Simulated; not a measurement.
## Molecular dynamics of C2H4Si2 (part 1 of 3)

System: C2H4Si2.
Method: UKS PBE-D4/def2-SVP.

It belongs to a series of runs on one base structure; here: dynamics from the highest image of the converged band. Figures and captions count atoms from 1; the log counts them from 0 in places.

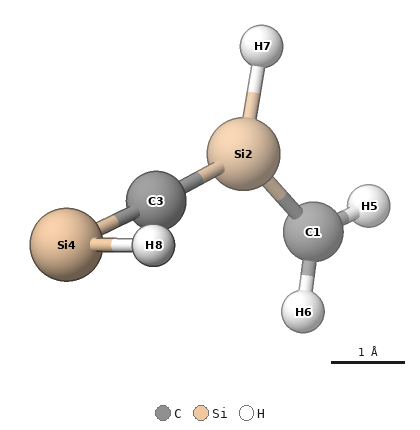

Figure 1. The structure as given in the input (ball-and-stick view, seen at a tilt; atoms are numbered from 1 in the order of the input).

Input file
```yaml
crystal:
  periodic: [false, false, false]
  atoms:
    - { symbol: C, position_ang: [-0.570591, 1.397699, -0.933811] }
    - { symbol: Si, position_ang: [0.637903, 0.466191, -0.085103] }
    - { symbol: C, position_ang: [0.181686, -0.925922, 0.950644] }
    - { symbol: Si, position_ang: [-0.25085, -2.169024, 2.036721] }
    - { symbol: H, position_ang: [-0.330689, 2.24807, -1.593837] }
    - { symbol: H, position_ang: [-1.641306, 1.162743, -0.819089] }
    - { symbol: H, position_ang: [2.078766, 0.819694, -0.290036] }
    - { symbol: H, position_ang: [-0.10492, -2.999441, 0.734511] }
magnetization:
  spin_polarized: true
basis:
  gaussian: { orbitals: def2-SVP }
hamiltonian:
  xc: pbe
  dispersion: d4
md:
  timestep: 0.5
  n_steps: 200
  ensemble: nve
  temperature: 100.0
  initial_velocities: maxwell_boltzmann
  seed: 10357
```

Machine: 2 threads of Intel Xeon (Sapphire Rapids), 16 GiB of memory available, shared host.

Command:
```bash
dft run input.yaml --threads 2 --pin off --max-ram 3072MiB --backend cpu --events-out ev --progress --plain --runs-dir out
```

Log
```
Engine: dft, x86_64-unknown-linux-gnu
Functional definition: PBE
  parameter kappa = 0.804
  parameter beta = 0.06672455060314922
  exchange = pbe_x(kappa = kappa, mu = beta*pi^2/3)
  correlation = pbe_c(beta = beta)
940 factors; their error is unknown
mean field evaluation 1: about -17845.0254 eV, gradient 6.6e1 eV
mean field evaluation 2: about -17680.3864 eV, gradient 1.3e2 eV
mean field evaluation 4: about -17849.5181 eV, gradient 4.5e1 eV
mean field evaluation 8: about -17871.9538 eV, gradient 1.6e0 eV
mean field evaluation 16: about -17871.9075 eV, gradient 5.0e-4 eV
mean field evaluation 32: about -17871.0558 eV, gradient 4.4e0 eV
mean field -17871.90745159 eV, -656.7804848318 hartree, gradient 1.5e-5 eV, S^2 0.000000; 4 other end points of the search recorded, 0 dependent functions left out
the calculation of the forces begins
reference -17871.90748697 eV, -656.7804861323 hartree; 22, 22 occupied and 62, 62 virtual orbitals, 940 factors
md step     0: t =     0.00 fs  T =   100.0 K  F+E_penalty+E_count = -17872.11037351 eV  E_kin = 0.077556 eV  conserved = -17872.03281751 eV  (94 SCF iters)
these checks for a lower state are left out or cut short: starts, cluster_reference, orbital_swaps, neighbouring_geometries, increment
940 factors; their error is unknown
mean field -17871.90690983 eV, -656.7804649228 hartree, gradient 1.2e-5 eV, S^2 0.000000; 0 other end points of the search recorded, 0 dependent functions left out
the calculation of the forces begins
reference -17871.90694520 eV, -656.7804662226 hartree; 22, 22 occupied and 62, 62 virtual orbitals, 940 factors
md step     1: t =     0.50 fs  T =    99.4 K  F+E_penalty+E_count = -17872.10993589 eV  E_kin = 0.077123 eV  conserved = -17872.03281286 eV  (36 SCF iters)
[... from here on the SCF iterations and repeated set-up lines of each step are left out, up to the last step ...]
md step     2: t =     1.00 fs  T =    97.9 K  F+E_penalty+E_count = -17872.10874090 eV  E_kin = 0.075942 eV  conserved = -17872.03279936 eV  (36 SCF iters)
md step     3: t =     1.50 fs  T =    95.7 K  F+E_penalty+E_count = -17872.10700131 eV  E_kin = 0.074220 eV  conserved = -17872.03278096 eV  (36 SCF iters)
md step     4: t =     2.00 fs  T =    93.2 K  F+E_penalty+E_count = -17872.10500716 eV  E_kin = 0.072244 eV  conserved = -17872.03276294 eV  (36 SCF iters)
md step     5: t =     2.50 fs  T =    90.6 K  F+E_penalty+E_count = -17872.10304235 eV  E_kin = 0.070292 eV  conserved = -17872.03275025 eV  (35 SCF iters)
md step     6: t =     3.00 fs  T =    88.4 K  F+E_penalty+E_count = -17872.10130849 eV  E_kin = 0.068563 eV  conserved = -17872.03274541 eV  (36 SCF iters)
md step     7: t =     3.50 fs  T =    86.6 K  F+E_penalty+E_count = -17872.09988548 eV  E_kin = 0.067138 eV  conserved = -17872.03274772 eV  (36 SCF iters)
md step     8: t =     4.00 fs  T =    85.1 K  F+E_penalty+E_count = -17872.09874178 eV  E_kin = 0.065988 eV  conserved = -17872.03275379 eV  (34 SCF iters)
md step     9: t =     4.50 fs  T =    83.8 K  F+E_penalty+E_count = -17872.09778636 eV  E_kin = 0.065027 eV  conserved = -17872.03275916 eV  (35 SCF iters)
md step    10: t =     5.00 fs  T =    82.7 K  F+E_penalty+E_count = -17872.09693728 eV  E_kin = 0.064177 eV  conserved = -17872.03276025 eV  (36 SCF iters)
md step    11: t =     5.50 fs  T =    81.8 K  F+E_penalty+E_count = -17872.09617756 eV  E_kin = 0.063422 eV  conserved = -17872.03275565 eV  (35 SCF iters)
md step    12: t =     6.00 fs  T =    81.0 K  F+E_penalty+E_count = -17872.09557762 eV  E_kin = 0.062831 eV  conserved = -17872.03274647 eV  (35 SCF iters)
md step    13: t =     6.50 fs  T =    80.6 K  F+E_penalty+E_count = -17872.09527890 eV  E_kin = 0.062543 eV  conserved = -17872.03273568 eV  (34 SCF iters)
md step    14: t =     7.00 fs  T =    80.9 K  F+E_penalty+E_count = -17872.09544827 eV  E_kin = 0.062721 eV  conserved = -17872.03272684 eV  (34 SCF iters)
md step    15: t =     7.50 fs  T =    81.9 K  F+E_penalty+E_count = -17872.09622121 eV  E_kin = 0.063498 eV  conserved = -17872.03272308 eV  (34 SCF iters)
md step    16: t =     8.00 fs  T =    83.7 K  F+E_penalty+E_count = -17872.09765297 eV  E_kin = 0.064927 eV  conserved = -17872.03272595 eV  (33 SCF iters)
md step    17: t =     8.50 fs  T =    86.3 K  F+E_penalty+E_count = -17872.09969323 eV  E_kin = 0.066958 eV  conserved = -17872.03273523 eV  (34 SCF iters)
md step    18: t =     9.00 fs  T =    89.5 K  F+E_penalty+E_count = -17872.10219128 eV  E_kin = 0.069443 eV  conserved = -17872.03274856 eV  (35 SCF iters)
md step    19: t =     9.50 fs  T =    93.1 K  F+E_penalty+E_count = -17872.10493262 eV  E_kin = 0.072170 eV  conserved = -17872.03276225 eV  (34 SCF iters)
md step    20: t =    10.00 fs  T =    96.6 K  F+E_penalty+E_count = -17872.10769734 eV  E_kin = 0.074925 eV  conserved = -17872.03277212 eV  (35 SCF iters)
md step    21: t =    10.50 fs  T =   100.0 K  F+E_penalty+E_count = -17872.11032550 eV  E_kin = 0.077551 eV  conserved = -17872.03277474 eV  (35 SCF iters)
md step    22: t =    11.00 fs  T =   103.2 K  F+E_penalty+E_count = -17872.11277021 eV  E_kin = 0.080001 eV  conserved = -17872.03276876 eV  (34 SCF iters)
md step    23: t =    11.50 fs  T =   106.2 K  F+E_penalty+E_count = -17872.11511970 eV  E_kin = 0.082364 eV  conserved = -17872.03275525 eV  (35 SCF iters)
md step    24: t =    12.00 fs  T =   109.4 K  F+E_penalty+E_count = -17872.11757899 eV  E_kin = 0.084841 eV  conserved = -17872.03273787 eV  (34 SCF iters)
md step    25: t =    12.50 fs  T =   113.1 K  F+E_penalty+E_count = -17872.12041355 eV  E_kin = 0.087692 eV  conserved = -17872.03272143 eV  (34 SCF iters)
md step    26: t =    13.00 fs  T =   117.5 K  F+E_penalty+E_count = -17872.12387449 eV  E_kin = 0.091164 eV  conserved = -17872.03271016 eV  (34 SCF iters)
md step    27: t =    13.50 fs  T =   123.0 K  F+E_penalty+E_count = -17872.12813353 eV  E_kin = 0.095428 eV  conserved = -17872.03270590 eV  (34 SCF iters)
md step    28: t =    14.00 fs  T =   129.6 K  F+E_penalty+E_count = -17872.13325459 eV  E_kin = 0.100547 eV  conserved = -17872.03270737 eV  (34 SCF iters)
md step    29: t =    14.50 fs  T =   137.3 K  F+E_penalty+E_count = -17872.13921428 eV  E_kin = 0.106504 eV  conserved = -17872.03271065 eV  (33 SCF iters)
md step    30: t =    15.00 fs  T =   146.0 K  F+E_penalty+E_count = -17872.14596307 eV  E_kin = 0.113252 eV  conserved = -17872.03271063 eV  (37 SCF iters)
md step    31: t =    15.50 fs  T =   155.8 K  F+E_penalty+E_count = -17872.15350340 eV  E_kin = 0.120800 eV  conserved = -17872.03270312 eV  (38 SCF iters)
md step    32: t =    16.00 fs  T =   166.7 K  F+E_penalty+E_count = -17872.16195585 eV  E_kin = 0.129270 eV  conserved = -17872.03268601 eV  (38 SCF iters)
md step    33: t =    16.50 fs  T =   179.1 K  F+E_penalty+E_count = -17872.17159318 eV  E_kin = 0.138934 eV  conserved = -17872.03265960 eV  (38 SCF iters)
md step    34: t =    17.00 fs  T =   193.7 K  F+E_penalty+E_count = -17872.18283674 eV  E_kin = 0.150211 eV  conserved = -17872.03262596 eV  (38 SCF iters)
md step    35: t =    17.50 fs  T =   211.0 K  F+E_penalty+E_count = -17872.19622397 eV  E_kin = 0.163636 eV  conserved = -17872.03258801 eV  (38 SCF iters)
md step    36: t =    18.00 fs  T =   231.9 K  F+E_penalty+E_count = -17872.21236331 eV  E_kin = 0.179815 eV  conserved = -17872.03254824 eV  (36 SCF iters)
md step    37: t =    18.50 fs  T =   257.1 K  F+E_penalty+E_count = -17872.23189534 eV  E_kin = 0.199388 eV  conserved = -17872.03250782 eV  (36 SCF iters)
md step    38: t =    19.00 fs  T =   287.5 K  F+E_penalty+E_count = -17872.25547494 eV  E_kin = 0.223009 eV  conserved = -17872.03246621 eV  (36 SCF iters)
md step    39: t =    19.50 fs  T =   324.1 K  F+E_penalty+E_count = -17872.28378193 eV  E_kin = 0.251361 eV  conserved = -17872.03242092 eV  (36 SCF iters)
md step    40: t =    20.00 fs  T =   367.7 K  F+E_penalty+E_count = -17872.31756061 eV  E_kin = 0.285193 eV  conserved = -17872.03236798 eV  (36 SCF iters, 3 dispersion substeps)
md step    41: t =    20.50 fs  T =   419.5 K  F+E_penalty+E_count = -17872.35768043 eV  E_kin = 0.325376 eV  conserved = -17872.03230469 eV  (36 SCF iters, 3 dispersion substeps)
md step    42: t =    21.00 fs  T =   480.9 K  F+E_penalty+E_count = -17872.40519503 eV  E_kin = 0.372966 eV  conserved = -17872.03222923 eV  (36 SCF iters, 3 dispersion substeps)
md step    43: t =    21.50 fs  T =   553.4 K  F+E_penalty+E_count = -17872.46137824 eV  E_kin = 0.429233 eV  conserved = -17872.03214570 eV  (35 SCF iters, 3 dispersion substeps)
md step    44: t =    22.00 fs  T =   639.0 K  F+E_penalty+E_count = -17872.52768589 eV  E_kin = 0.495620 eV  conserved = -17872.03206605 eV  (35 SCF iters, 3 dispersion substeps)
md step    45: t =    22.50 fs  T =   739.6 K  F+E_penalty+E_count = -17872.60558578 eV  E_kin = 0.573570 eV  conserved = -17872.03201617 eV  (36 SCF iters, 3 dispersion substeps)
md step    46: t =    23.00 fs  T =   856.3 K  F+E_penalty+E_count = -17872.69615943 eV  E_kin = 0.664117 eV  conserved = -17872.03204242 eV  (36 SCF iters, 3 dispersion substeps)
md step    47: t =    23.50 fs  T =   989.1 K  F+E_penalty+E_count = -17872.79933519 eV  E_kin = 0.767116 eV  conserved = -17872.03221969 eV  (36 SCF iters, 3 dispersion substeps)
md step    48: t =    24.00 fs  T =  1135.1 K  F+E_penalty+E_count = -17872.91293701 eV  E_kin = 0.880306 eV  conserved = -17872.03263132 eV  (35 SCF iters, 3 dispersion substeps)
md step    49: t =    24.50 fs  T =  1288.3 K  F+E_penalty+E_count = -17873.03256683 eV  E_kin = 0.999148 eV  conserved = -17872.03341885 eV  (34 SCF iters, 3 dispersion substeps)
md step    50: t =    25.00 fs  T =  1436.0 K  F+E_penalty+E_count = -17873.14844113 eV  E_kin = 1.113725 eV  conserved = -17872.03471567 eV  (36 SCF iters, 3 dispersion substeps)
md step    51: t =    25.50 fs  T =  1556.2 K  F+E_penalty+E_count = -17873.24342530 eV  E_kin = 1.206934 eV  conserved = -17872.03649092 eV  (42 SCF iters, 3 dispersion substeps)
md step    52: t =    26.00 fs  T =  1620.2 K  F+E_penalty+E_count = -17873.29487748 eV  E_kin = 1.256537 eV  conserved = -17872.03834011 eV  (36 SCF iters, 3 dispersion substeps)
md step    53: t =    26.50 fs  T =  1601.1 K  F+E_penalty+E_count = -17873.28092075 eV  E_kin = 1.241726 eV  conserved = -17872.03919483 eV  (35 SCF iters, 3 dispersion substeps)
md step    54: t =    27.00 fs  T =  1493.2 K  F+E_penalty+E_count = -17873.19562298 eV  E_kin = 1.158054 eV  conserved = -17872.03756878 eV  (37 SCF iters, 3 dispersion substeps)
md step    55: t =    27.50 fs  T =  1334.8 K  F+E_penalty+E_count = -17873.06838738 eV  E_kin = 1.035234 eV  conserved = -17872.03315303 eV  (37 SCF iters, 3 dispersion substeps)
md step    56: t =    28.00 fs  T =  1207.4 K  F+E_penalty+E_count = -17872.96514835 eV  E_kin = 0.936389 eV  conserved = -17872.02875914 eV  (36 SCF iters, 3 dispersion substeps)
md step    57: t =    28.50 fs  T =  1185.3 K  F+E_penalty+E_count = -17872.94785751 eV  E_kin = 0.919305 eV  conserved = -17872.02855254 eV  (36 SCF iters, 3 dispersion substeps)
md step    58: t =    29.00 fs  T =  1271.9 K  F+E_penalty+E_count = -17873.01916388 eV  E_kin = 0.986398 eV  conserved = -17872.03276570 eV  (36 SCF iters, 3 dispersion substeps)
md step    59: t =    29.50 fs  T =  1395.3 K  F+E_penalty+E_count = -17873.11946478 eV  E_kin = 1.082109 eV  conserved = -17872.03735578 eV  (37 SCF iters, 3 dispersion substeps)
md step    60: t =    30.00 fs  T =  1471.5 K  F+E_penalty+E_count = -17873.18051008 eV  E_kin = 1.141264 eV  conserved = -17872.03924561 eV  (37 SCF iters, 3 dispersion substeps)
md step    61: t =    30.50 fs  T =  1458.3 K  F+E_penalty+E_count = -17873.16957770 eV  E_kin = 1.131036 eV  conserved = -17872.03854196 eV  (35 SCF iters, 3 dispersion substeps)
md step    62: t =    31.00 fs  T =  1360.0 K  F+E_penalty+E_count = -17873.09150621 eV  E_kin = 1.054789 eV  conserved = -17872.03671688 eV  (35 SCF iters, 3 dispersion substeps)
md step    63: t =    31.50 fs  T =  1205.1 K  F+E_penalty+E_count = -17872.96949309 eV  E_kin = 0.934601 eV  conserved = -17872.03489210 eV  (35 SCF iters, 3 dispersion substeps)
md step    64: t =    32.00 fs  T =  1025.3 K  F+E_penalty+E_count = -17872.82873151 eV  E_kin = 0.795217 eV  conserved = -17872.03351405 eV  (36 SCF iters, 3 dispersion substeps)
md step    65: t =    32.50 fs  T =   846.5 K  F+E_penalty+E_count = -17872.68916697 eV  E_kin = 0.656546 eV  conserved = -17872.03262110 eV  (36 SCF iters, 3 dispersion substeps)
md step    66: t =    33.00 fs  T =   686.1 K  F+E_penalty+E_count = -17872.56421635 eV  E_kin = 0.532103 eV  conserved = -17872.03211382 eV  (36 SCF iters, 3 dispersion substeps)
md step    67: t =    33.50 fs  T =   554.0 K  F+E_penalty+E_count = -17872.46153908 eV  E_kin = 0.429672 eV  conserved = -17872.03186748 eV  (37 SCF iters, 3 dispersion substeps)
md step    68: t =    34.00 fs  T =   454.8 K  F+E_penalty+E_count = -17872.38451031 eV  E_kin = 0.352740 eV  conserved = -17872.03177057 eV  (36 SCF iters, 3 dispersion substeps)
md step    69: t =    34.50 fs  T =   389.9 K  F+E_penalty+E_count = -17872.33418035 eV  E_kin = 0.302429 eV  conserved = -17872.03175168 eV  (37 SCF iters, 3 dispersion substeps)
md step    70: t =    35.00 fs  T =   359.6 K  F+E_penalty+E_count = -17872.31063331 eV  E_kin = 0.278856 eV  conserved = -17872.03177731 eV  (37 SCF iters, 3 dispersion substeps)
md step    71: t =    35.50 fs  T =   363.2 K  F+E_penalty+E_count = -17872.31351354 eV  E_kin = 0.281679 eV  conserved = -17872.03183452 eV  (37 SCF iters, 3 dispersion substeps)
md step    72: t =    36.00 fs  T =   400.1 K  F+E_penalty+E_count = -17872.34220657 eV  E_kin = 0.310271 eV  conserved = -17872.03193601 eV  (38 SCF iters, 3 dispersion substeps)
md step    73: t =    36.50 fs  T =   468.5 K  F+E_penalty+E_count = -17872.39551726 eV  E_kin = 0.363388 eV  conserved = -17872.03212946 eV  (38 SCF iters, 3 dispersion substeps)
md step    74: t =    37.00 fs  T =   565.0 K  F+E_penalty+E_count = -17872.47069441 eV  E_kin = 0.438205 eV  conserved = -17872.03248894 eV  (38 SCF iters, 3 dispersion substeps)
md step    75: t =    37.50 fs  T =   682.2 K  F+E_penalty+E_count = -17872.56223797 eV  E_kin = 0.529113 eV  conserved = -17872.03312515 eV  (78 SCF iters, 3 dispersion substeps)
md step    76: t =    38.00 fs  T =   807.6 K  F+E_penalty+E_count = -17872.66048903 eV  E_kin = 0.626309 eV  conserved = -17872.03418023 eV  (38 SCF iters, 3 dispersion substeps)
md step    77: t =    38.50 fs  T =   921.0 K  F+E_penalty+E_count = -17872.75010407 eV  E_kin = 0.714322 eV  conserved = -17872.03578237 eV  (37 SCF iters, 3 dispersion substeps)
md step    78: t =    39.00 fs  T =   994.2 K  F+E_penalty+E_count = -17872.80894841 eV  E_kin = 0.771080 eV  conserved = -17872.03786845 eV  (38 SCF iters, 3 dispersion substeps)
md step    79: t =    39.50 fs  T =   993.4 K  F+E_penalty+E_count = -17872.81021555 eV  E_kin = 0.770403 eV  conserved = -17872.03981292 eV  (38 SCF iters, 3 dispersion substeps)
md step    80: t =    40.00 fs  T =   893.7 K  F+E_penalty+E_count = -17872.73314176 eV  E_kin = 0.693093 eV  conserved = -17872.04004922 eV  (37 SCF iters, 3 dispersion substeps)
md step    81: t =    40.50 fs  T =   708.5 K  F+E_penalty+E_count = -17872.58618675 eV  E_kin = 0.549515 eV  conserved = -17872.03667209 eV  (38 SCF iters, 3 dispersion substeps)
md step    82: t =    41.00 fs  T =   516.9 K  F+E_penalty+E_count = -17872.43107006 eV  E_kin = 0.400910 eV  conserved = -17872.03016009 eV  (37 SCF iters, 3 dispersion substeps)
md step    83: t =    41.50 fs  T =   442.8 K  F+E_penalty+E_count = -17872.36908119 eV  E_kin = 0.343432 eV  conserved = -17872.02564933 eV  (36 SCF iters, 3 dispersion substeps)
md step    84: t =    42.00 fs  T =   564.7 K  F+E_penalty+E_count = -17872.46605772 eV  E_kin = 0.437923 eV  conserved = -17872.02813484 eV  (37 SCF iters, 3 dispersion substeps)
md step    85: t =    42.50 fs  T =   838.3 K  F+E_penalty+E_count = -17872.68533692 eV  E_kin = 0.650117 eV  conserved = -17872.03522030 eV  (37 SCF iters, 3 dispersion substeps)
md step    86: t =    43.00 fs  T =  1134.3 K  F+E_penalty+E_count = -17872.92035001 eV  E_kin = 0.879756 eV  conserved = -17872.04059356 eV  (36 SCF iters, 3 dispersion substeps)
md step    87: t =    43.50 fs  T =  1342.4 K  F+E_penalty+E_count = -17873.08279847 eV  E_kin = 1.041098 eV  conserved = -17872.04170006 eV  (35 SCF iters, 3 dispersion substeps)
md step    88: t =    44.00 fs  T =  1424.2 K  F+E_penalty+E_count = -17873.14449992 eV  E_kin = 1.104529 eV  conserved = -17872.03997067 eV  (37 SCF iters, 3 dispersion substeps)
md step    89: t =    44.50 fs  T =  1398.3 K  F+E_penalty+E_count = -17873.12192417 eV  E_kin = 1.084457 eV  conserved = -17872.03746694 eV  (36 SCF iters, 3 dispersion substeps)
md step    90: t =    45.00 fs  T =  1304.7 K  F+E_penalty+E_count = -17873.04715298 eV  E_kin = 1.011846 eV  conserved = -17872.03530706 eV  (36 SCF iters, 3 dispersion substeps)
md step    91: t =    45.50 fs  T =  1181.6 K  F+E_penalty+E_count = -17872.95016552 eV  E_kin = 0.916374 eV  conserved = -17872.03379185 eV  (36 SCF iters, 3 dispersion substeps)
md step    92: t =    46.00 fs  T =  1057.6 K  F+E_penalty+E_count = -17872.85307175 eV  E_kin = 0.820220 eV  conserved = -17872.03285208 eV  (37 SCF iters, 3 dispersion substeps)
md step    93: t =    46.50 fs  T =   951.3 K  F+E_penalty+E_count = -17872.77011278 eV  E_kin = 0.737778 eV  conserved = -17872.03233467 eV  (37 SCF iters, 3 dispersion substeps)
md step    94: t =    47.00 fs  T =   872.8 K  F+E_penalty+E_count = -17872.70899549 eV  E_kin = 0.676914 eV  conserved = -17872.03208169 eV  (37 SCF iters, 3 dispersion substeps)
md step    95: t =    47.50 fs  T =   826.5 K  F+E_penalty+E_count = -17872.67298438 eV  E_kin = 0.641021 eV  conserved = -17872.03196318 eV  (37 SCF iters, 3 dispersion substeps)
md step    96: t =    48.00 fs  T =   814.3 K  F+E_penalty+E_count = -17872.66343051 eV  E_kin = 0.631510 eV  conserved = -17872.03192055 eV  (37 SCF iters, 3 dispersion substeps)
md step    97: t =    48.50 fs  T =   836.7 K  F+E_penalty+E_count = -17872.68086105 eV  E_kin = 0.648917 eV  conserved = -17872.03194368 eV  (37 SCF iters, 3 dispersion substeps)
md step    98: t =    49.00 fs  T =   893.4 K  F+E_penalty+E_count = -17872.72492695 eV  E_kin = 0.692889 eV  conserved = -17872.03203844 eV  (37 SCF iters, 3 dispersion substeps)
md step    99: t =    49.50 fs  T =   982.7 K  F+E_penalty+E_count = -17872.79435975 eV  E_kin = 0.762129 eV  conserved = -17872.03223032 eV  (37 SCF iters, 3 dispersion substeps)
md step   100: t =    50.00 fs  T =  1101.3 K  F+E_penalty+E_count = -17872.88673877 eV  E_kin = 0.854144 eV  conserved = -17872.03259521 eV  (37 SCF iters, 3 dispersion substeps)
md step   101: t =    50.50 fs  T =  1242.6 K  F+E_penalty+E_count = -17872.99695894 eV  E_kin = 0.963699 eV  conserved = -17872.03325996 eV  (36 SCF iters, 3 dispersion substeps)
md step   102: t =    51.00 fs  T =  1393.3 K  F+E_penalty+E_count = -17873.11490585 eV  E_kin = 1.080553 eV  conserved = -17872.03435298 eV  (36 SCF iters, 3 dispersion substeps)
md step   103: t =    51.50 fs  T =  1531.9 K  F+E_penalty+E_count = -17873.22405990 eV  E_kin = 1.188096 eV  conserved = -17872.03596432 eV  (36 SCF iters, 3 dispersion substeps)
md step   104: t =    52.00 fs  T =  1628.5 K  F+E_penalty+E_count = -17873.30102585 eV  E_kin = 1.262998 eV  conserved = -17872.03802814 eV  (36 SCF iters, 3 dispersion substeps)
```

Run time: the PBE-D4/def2-SVP dynamics run behind this (8 atoms in its input) took 4.4 min on 2 threads of Intel Xeon Platinum 8488C (Sapphire Rapids). The machine was shared, so the time is rough. The program was a development build.
